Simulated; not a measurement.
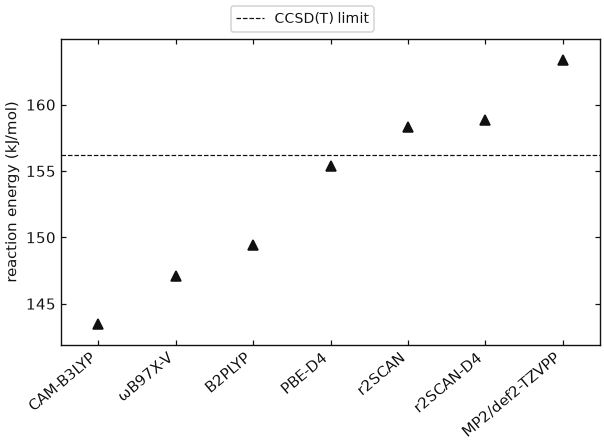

Electronic reaction energy of C₂H₈AlB (CB[CH2][AlH2]) + BH₃O (BO) → CH₆AlBO (BO[CH2][AlH2]) + CH₅B (BC) (SMILES in brackets) at several levels (functionals in def2-TZVPP unless a basis is named), isolated molecules at PBE0-D4 triple-zeta geometries, minima by their frequencies, no zero-point or thermal terms. The line is frozen-core CCSD(T) at the basis limit (MP2 extrapolated from triple and quadruple zeta, plus CCSD(T) less MP2 in a smaller set). B2PLYP holds a correlation term that converges slowly with the basis, so part of the distance to the limit is basis error. No dispersion term is added to CAM-B3LYP, B2PLYP and r2SCAN. The distance of MP2/def2-TZVPP to the limit includes basis error.

Which level comes closest to the line (CCSD(T) limit), and which misses most?

Closest PBE-D4 (155.4 kJ/mol), against 156.2 kJ/mol; farthest CAM-B3LYP (143.5 kJ/mol).

What do zero-point energy and temperature add?

Zero-point change −6.5 kJ/mol; at 298.15 K and 1 bar the CCSD(T) limit plus thermal terms gives an enthalpy of reaction of 149.6 and a free energy of 150.4 kJ/mol (harmonic PBE0-D4 modes, ideal gas).

Caveats: one conformer of each flexible molecule.
